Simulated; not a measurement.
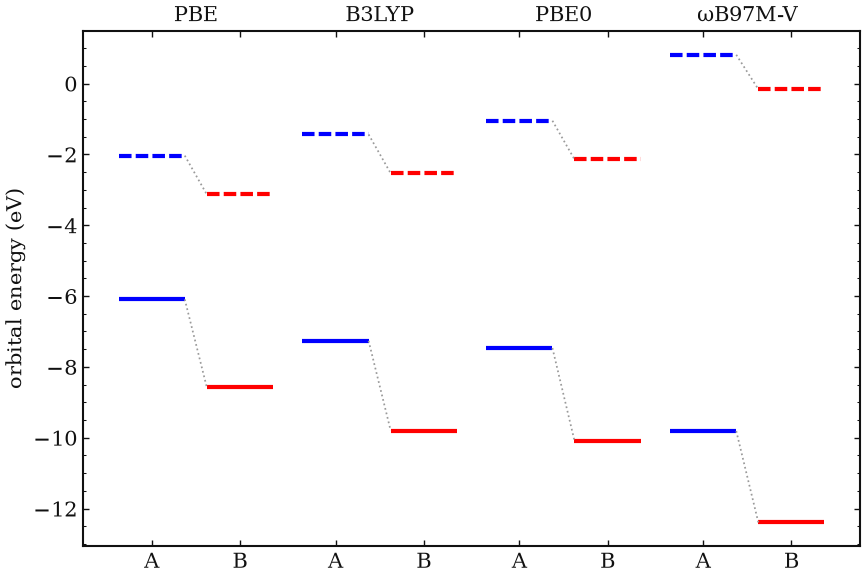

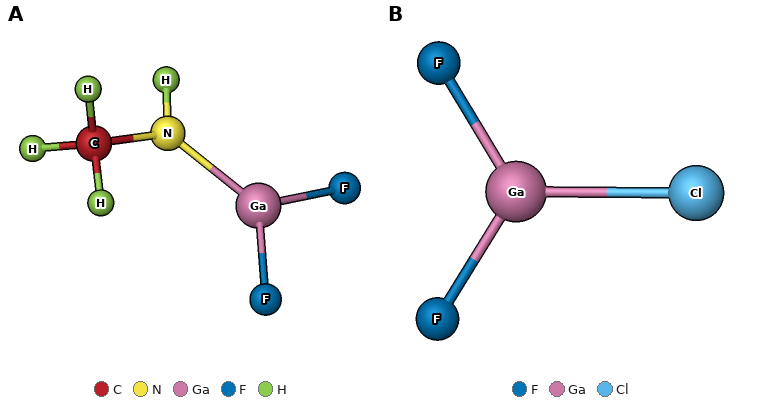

One change: A, CH₄F₂GaN (SMILES C[NH][Ga]([F])[F]), becomes B, GaClF₂ (SMILES [F][Ga]([F])[Cl]). CH₄N (bound through N) on Ga is replaced by Cl. HOMO (solid) and LUMO (dashed) computed in def2-TZVPP at PBE0-D4/def2-TZVP geometries, both minima by their frequencies, gas phase. Empty levels above zero depend strongly on the basis.

> What does the change do to HOMO and LUMO?

PBE: the HOMO falls by 2.49 eV, the LUMO falls by 1.10 eV, and the separation goes from 4.06 to 5.45 eV. B3LYP: the HOMO falls by 2.53 eV, the LUMO falls by 1.10 eV, and the separation goes from 5.83 to 7.27 eV. PBE0: the HOMO falls by 2.62 eV, the LUMO falls by 1.09 eV, and the separation goes from 6.42 to 7.95 eV. ωB97M-V: the HOMO falls by 2.58 eV, the LUMO falls by 0.97 eV, and the separation goes from 10.63 to 12.23 eV.

> Do the functionals agree on the effect?

They agree on the direction for both levels; the HOMO shift lies between −2.62 and −2.49 eV and the LUMO shift between −1.10 and −0.97 eV, while the separations themselves differ by up to 6.8 eV between functionals.

Caveats: one conformer of each flexible molecule.
